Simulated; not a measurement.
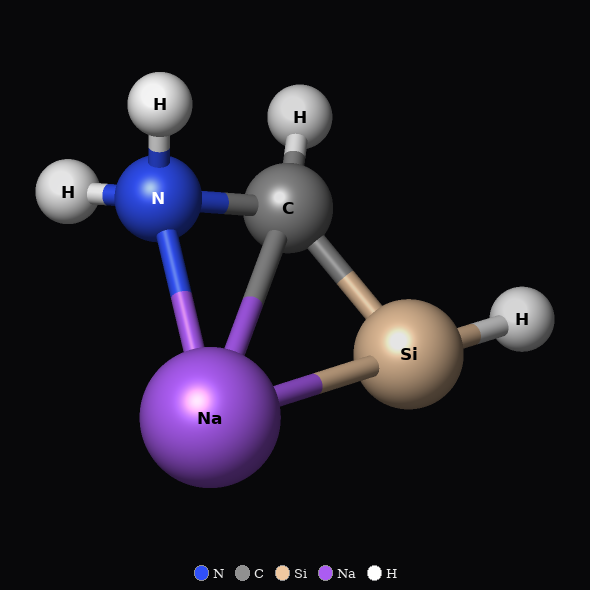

The geometry was computed by an optimisation with PBE0-D4/def2-TZVP. No frequency run is at hand to confirm it as a minimum. Method: RKS PBE0-D4/def2-TZVP.

Give the dipole moment at this level.

6.85 D.

Estimate the dispersion correction.

−14.3 kJ/mol.

Time and hardware: the PBE0-D4/def2-TZVP run behind this (8 atoms in its input) took 27 s (wall time) on 2 threads of Arm Neoverse V2. The host was shared, and the program was a development build.
